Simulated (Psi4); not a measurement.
# C2HF3 (trifluoroethylene): PBE/def2-SVPD

What is the vertical singlet–triplet gap of C2HF3 (trifluoroethylene) at PBE/def2-SVPD? 

The calculation is run with Psi4 1.11.

1 further run of the same task is left out (set aside as unsound or not needed).

**1. The molecule**

C2HF3: 6 atoms, total charge 0, spin state singlet. As SMILES, `FC=C(F)F`. The shape is that of a PBE0-D4/def2-TZVP optimisation.

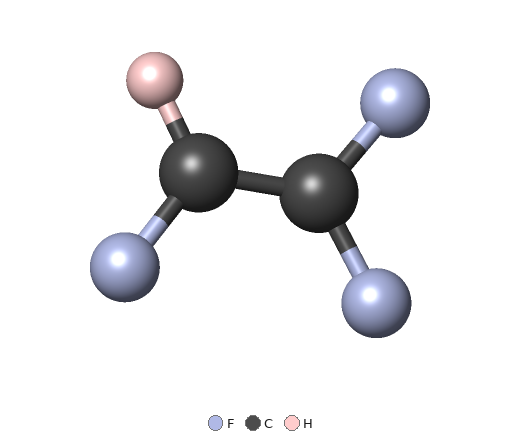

Viewed from a chosen angle; fluorine light blue, carbon dark grey, hydrogen pink.

**2. Energy and forces at PBE/def2-SVPD**

File input.in:

```
memory 1600 MB

molecule system {
  0 1
  F     -0.886000    -0.775600     1.311900
  C     -0.353300     0.181600     0.553600
  C      0.342700    -0.121300    -0.526600
  F      0.577800    -1.334100    -0.955300
  F      0.885500     0.787000    -1.303100
  H     -0.524600     1.198400     0.873400
  symmetry c1
}

set basis def2-SVPD
set puream true
set e_convergence 1e-09
set d_convergence 1e-08
set scf_type pk
set dft_radial_points 99
set dft_spherical_points 590

e, wfn = gradient("pbe", return_wfn=True)
oeprop(wfn, "MULLIKEN_CHARGES", "QUADRUPOLE", "MAYER_INDICES")
```

Launch:

```console
psi4 input.in input.out -n 1
```

input.out:

```text
[...]
  Running in c1 symmetry.
[...]
  Nuclear repulsion =  173.973934715587177
[...]
  Multiplicity = 1
[...]
  Nalpha       = 20
  Nbeta        = 20
[...]
    Number of basis functions: 117
[...]
   @RKS iter   1:  -375.52009899014195    5.11181e-02   4.65185e-03 ADIIS/DIIS
[...]
   @RKS iter  12:  -375.66101798864463   -1.31308e-11   5.04444e-09 DIIS
[...]
    Orbital Energies [Eh]
    ---------------------
    Doubly Occupied:
       1A    -24.333984     2A    -24.333133     3A    -24.308560
       4A    -10.073282     5A     -9.993476     6A     -1.200308
       7A     -1.142113     8A     -1.133731     9A     -0.721772
      10A     -0.597825    11A     -0.552779    12A     -0.531907
      13A     -0.491603    14A     -0.478132    15A     -0.421235
      16A     -0.417595    17A     -0.409586    18A     -0.389957
      19A     -0.351519    20A     -0.232259
[...]
  @RKS Final Energy:  -375.66101798864463
   => Energetics <=
    Nuclear Repulsion Energy =            173.9739347155871769
    One-Electron Energy =                -864.9900289937390880
    Two-Electron Energy =                 357.4755722555939883
    DFT Exchange-Correlation Energy =     -42.1204959660866365
    Empirical Dispersion Energy =           0.0000000000000000
    VV10 Nonlocal Energy =                  0.0000000000000000
    Total Energy =                       -375.6610179886446303
[...]
  -Total Gradient:
     Atom            X                  Y                   Z
    ------   -----------------  -----------------  -----------------
       1        0.006125275418     0.009872491141    -0.008786540541
       2        0.007170132889    -0.004093263496    -0.011169469935
       3       -0.005195445243     0.001305627826     0.007998462311
       4       -0.002748688206     0.016756795894     0.005160018369
       5       -0.007211864217    -0.012734567570     0.010283459647
       6        0.001857182751    -0.011112201953    -0.003481039915
[...]
 Multipole Moments:
 ------------------------------------------------------------------------------------
     Multipole            Electronic (a.u.)      Nuclear  (a.u.)        Total (a.u.)
 ------------------------------------------------------------------------------------
 L = 1.  Multiply by 2.5417464519 to convert [e a0] to [Debye]
 Dipole X            :          0.7623638           -0.7984015           -0.0360377
 Dipole Y            :         -1.3889263            1.8358430            0.4469168
 Dipole Z            :         -1.2438106            1.3244476            0.0806370
 Magnitude           :                                                    0.4555608
 L = 2.  Multiply by 1.3450342976 to convert [e a0^2] to [Debye ang]
 Quadrupole XX       :        -85.4354213           65.4546122          -19.9808090
 Quadrupole XY       :        -20.3183801           19.4167383           -0.9016418
[...]
  Mulliken Charges: (a.u.)
   Center  Symbol    Alpha    Beta     Spin     Total
       1     F     4.71541  4.71541  0.00000 -0.43083
       2     C     2.83322  2.83322  0.00000  0.33356
       3     C     2.49400  2.49400  0.00000  1.01200
       4     F     4.71076  4.71076  0.00000 -0.42152
       5     F     4.69194  4.69194  0.00000 -0.38389
       6     H     0.55466  0.55466  0.00000 -0.10933
   Total alpha = 20.00000, Total beta = 20.00000, Total charge =  0.00000
  Mayer Bond Indices:
[...]
```

Run time: 44 s. Hardware: 1 thread of Intel Xeon Platinum 8259CL at 2.50GHz (Skylake/Cascade Lake), shared host; peak memory 0.69 GiB.

**3. The triplet**

File c2hf3.xyz:

```xyz
6
C2HF3
F     -0.886000    -0.775600     1.311900
C     -0.353300     0.181600     0.553600
C      0.342700    -0.121300    -0.526600
F      0.577800    -1.334100    -0.955300
F      0.885500     0.787000    -1.303100
H     -0.524600     1.198400     0.873400
```

File c2hf3.py:

```python
import psi4

psi4.set_memory('1600 MB')
psi4.set_num_threads(1)
psi4.core.set_output_file('psi4.out', False)

with open('c2hf3.xyz') as f:
    atoms = ''.join(f.readlines()[2:])
molecule = psi4.geometry('0 3\n' + atoms + 'symmetry c1\nno_reorient\nno_com')

options = {'reference': 'uks', 'puream': True, 'e_convergence': 1e-09, 'd_convergence': 1e-08, 'scf_type': 'pk', 'dft_radial_points': 99, 'dft_spherical_points': 590, 'maxiter': 200}
psi4.set_options(options)

result, w = psi4.gradient('pbe/def2-SVPD', molecule=molecule, return_wfn=True)
psi4.oeprop(w, 'DIPOLE', 'MAYER_INDICES', 'MULLIKEN_CHARGES', title='PBE')
print('gradient / Eh bohr^-1')
print(result.np.round(6))
print(f'energy = {w.energy():.10f} Eh')
for k, v in sorted(psi4.core.scalar_variables().items()):
    print(f'{k:45s} {v:18.10f}')
```

Launch:

```console
python c2hf3.py
```

psi4.out:

```text
[...]
  Running in c1 symmetry.
[...]
  Nuclear repulsion =  173.973934715587177
[...]
  Multiplicity = 3
[...]
  Nalpha       = 21
  Nbeta        = 19
[...]
    Number of basis functions: 117
[...]
   @UKS iter   1:  -375.34515436387807    2.26063e-01   4.52390e-03 ADIIS/DIIS
[...]
   @UKS iter  14:  -375.48958636168749   -9.66338e-13   4.84266e-09 DIIS
[...]
   @S^2 Observed:                2.004746618E+00
[...]
    Orbital Energies [Eh]
    ---------------------
    Alpha Occupied:
       1A    -24.334476     2A    -24.331563     3A    -24.329779
       4A    -10.041501     5A    -10.000920     6A     -1.196806
       7A     -1.155632     8A     -1.136019     9A     -0.747915
      10A     -0.599298    11A     -0.553631    12A     -0.542373
      13A     -0.506102    14A     -0.486636    15A     -0.447377
      16A     -0.419732    17A     -0.413529    18A     -0.387486
      19A     -0.364915    20A     -0.269747    21A     -0.061001
    Alpha Virtual:
      22A     -0.017774    23A      0.003548    24A      0.038131
      25A      0.076771    26A      0.084561    27A      0.102985
[...]
  @UKS Final Energy:  -375.48958636168749
   => Energetics <=
    Nuclear Repulsion Energy =            173.9739347155871769
    One-Electron Energy =                -864.7596717799445969
    Two-Electron Energy =                 357.4603579720609332
    DFT Exchange-Correlation Energy =     -42.1642072693910706
    Empirical Dispersion Energy =           0.0000000000000000
    VV10 Nonlocal Energy =                  0.0000000000000000
    Total Energy =                       -375.4895863616874863
[...]
  -Total Gradient:
     Atom            X                  Y                   Z
    ------   -----------------  -----------------  -----------------
       1       -0.000124088272     0.010336019989     0.000788335466
       2        0.107058391025    -0.063499245638    -0.167167280814
       3       -0.102837887575     0.055485333944     0.160269999493
       4       -0.001407459166     0.032473851432     0.004007033909
       5       -0.005632157985    -0.025776988176     0.007101118794
       6        0.002939539896    -0.009023707419    -0.004993904792
[...]
 Multipole Moments:
 ------------------------------------------------------------------------------------
     Multipole            Electronic (a.u.)      Nuclear  (a.u.)        Total (a.u.)
 ------------------------------------------------------------------------------------
 L = 1.  Multiply by 2.5417464519 to convert [e a0] to [Debye]
 Dipole X            :         -8.7881975            8.7069131           -0.0812844
 Dipole Y            :         19.8995602          -19.5475160            0.3520442
 Dipole Z            :         14.2852628          -14.1410096            0.1442532
 Magnitude           :                                                    0.3890389
[...]
  Mulliken Charges: (a.u.)
   Center  Symbol    Alpha    Beta     Spin     Total
       1     F     4.76070  4.64242  0.11828 -0.40312
       2     C     3.33692  2.34491  0.99201  0.31816
       3     C     2.91449  2.08302  0.83147  1.00249
       4     F     4.74897  4.67223  0.07674 -0.42119
       5     F     4.73140  4.64441  0.08699 -0.37581
       6     H     0.50752  0.61300 -0.10548 -0.12053
   Total alpha = 21.00000, Total beta = 19.00000, Total charge = -0.00000
  Mayer Bond Indices:
[...]
```

On the terminal:

```text
gradient / Eh bohr^-1
[[-1.24000e-04  1.03360e-02  7.88000e-04]
 [ 1.07058e-01 -6.34990e-02 -1.67167e-01]
 [-1.02838e-01  5.54850e-02  1.60270e-01]
 [-1.40700e-03  3.24740e-02  4.00700e-03]
 [-5.63200e-03 -2.57770e-02  7.10100e-03]
 [ 2.94000e-03 -9.02400e-03 -4.99400e-03]]
energy = -375.4895863617 Eh
CURRENT ENERGY                                   -375.4895863617
CURRENT REFERENCE ENERGY                         -375.4895863617
DD SOLVATION ENERGY                                 0.0000000000
DFT FUNCTIONAL TOTAL ENERGY                      -375.4895863617
DFT TOTAL ENERGY                                 -375.4895863617
DFT VV10 ENERGY                                     0.0000000000
DFT XC ENERGY                                     -42.1642072694
GRID ELECTRONS ALPHA                               20.9999998848
GRID ELECTRONS BETA                                18.9999998617
GRID ELECTRONS TOTAL                               39.9999997465
NUCLEAR REPULSION ENERGY                          173.9739347156
ONE-ELECTRON ENERGY                              -864.7596717799
PCM POLARIZATION ENERGY                             0.0000000000
PE ENERGY                                           0.0000000000
SCF ITERATION ENERGY                             -375.4895863617
SCF ITERATIONS                                     14.0000000000
SCF TOTAL ENERGY                                 -375.4895863617
TWO-ELECTRON ENERGY                               357.4603579721
XC GRID RADIAL POINTS                              99.0000000000
XC GRID SPHERICAL POINTS                          590.0000000000
XC GRID TOTAL POINTS                           337939.0000000000
```

Run time: 68 s. Hardware: 1 thread of Intel Xeon Platinum 8259CL at 2.50GHz (Skylake/Cascade Lake), shared host; peak memory 0.69 GiB.

**4. Summary of results**

At PBE/def2-SVPD:

| quantity | value |
| --- | --- |
| singlet: total energy | -375.66102 Eh |
| singlet: dipole moment | 1.16 D |
| singlet: HOMO energy | -6.32 eV |
| singlet: LUMO energy | -0.66 eV |
| singlet: HOMO–LUMO gap | 5.66 eV |
| singlet: largest force on an atom | 0.920 eV/Å |
| triplet: total energy | -375.48959 Eh |
| triplet: dipole moment | 0.99 D |
| triplet: HOMO energy (highest over α and β) | -1.66 eV |
| triplet: ⟨S²⟩ | 2.005 |
| triplet: largest force on an atom | 10.717 eV/Å |
| vertical energy of the triplet above the singlet | 4.665 eV |

At this shape the triplet lies 4.66 eV (450 kJ/mol) above the singlet. The largest force (singlet) is 0.92 eV/Å: the shape isn't a stationary point for this species at this level.
